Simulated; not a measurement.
linear Ni chain, one atom replaced by O: transmission against energy.

Computed with an electronic-structure code: DFT PBE, plane waves, PAW; transmission of a junction in a chain. Settings: lattice sites 14, setting base run, cutoff 420 eV, 1×1×5 k-mesh, Fermi-Dirac occupations, smearing width 0.05 eV, collinear spin, defect one atom replaced by O, box width 7.5 Å, starting moments on Ni, summing to 14.43 μB. The run is spin-polarised, with a total moment of 15.94 μB a cell (absolute 16.30). The program's warnings: xc potential rough in thin density. The program calls the step of the lead's Hamiltonian too large.

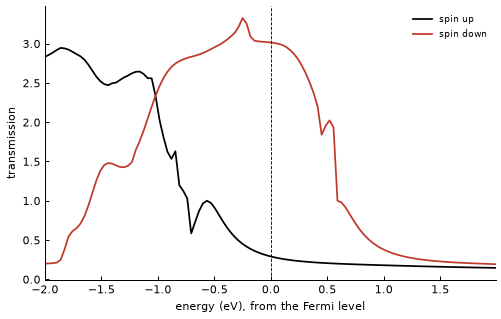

Transmission against energy.

Question: Describe the result.

At the Fermi level the transmission is 0.291 (spin up) and 3.01 (spin down). Each channel passes at most one electron wave, so a value between whole numbers means that at least one channel is partly reflected.

Cost of the run (SCF and transmission, PBE, spin-polarised, Ni13O, 14 atoms, k-mesh 1×1×5, cutoff 420 eV): 94 s of wall time on 4 threads of AMD EPYC 9R45 (Zen 5), shared host.

[Hosts, paths, dates, database ids (printed as entryN), source tags and the programs' standing remarks are cut or masked in the printed files.]
